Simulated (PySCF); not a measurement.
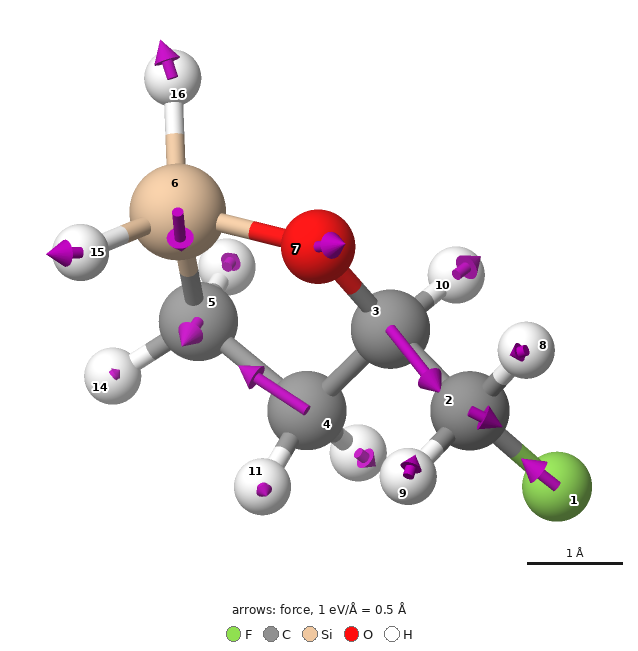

Starting geometry of C₄H₉FOSi with the computed forces as purple arrows. A ball-and-stick model, seen from a free direction.

The start comes from GFN2-xTB. Its atoms were then displaced at random by about 0.01 Å.

All numbers below come from PBE0-D3(BJ)/def2-SVP geometry optimisation, gas phase (PySCF). 

Question: What follows when this structure is relaxed?

Answer: It isn't relaxed: the largest force vector, on a C atom, is 2.11 eV/Å. The final displacements follow the starting forces only in part (cosine between the two patterns 0.35). An H atom moves most after the best rigid fit: 0.13 Å. By element the largest moves are H 0.13 Å, F 0.12 Å, O 0.06 Å, C 0.05 Å, Si 0.04 Å. Near-neighbour distances that change, for instance: H–Si 1.451 → 1.493 Å, O–Si 1.652 → 1.687 Å, C–F 1.403 → 1.372 Å, C–Si 1.916 → 1.888 Å. Among the angles between lasting bonds that change: H–Si–H 114.2° → 108.8°, C–C–H 111.1° → 108.4°, F–C–H 106.8° → 109.4°. Over 7 geometry steps the energy falls by 0.204 eV. The run took 3.4 min on 1 thread of Intel(R) Xeon(R) Processor @ 2.50GHz (shared host).
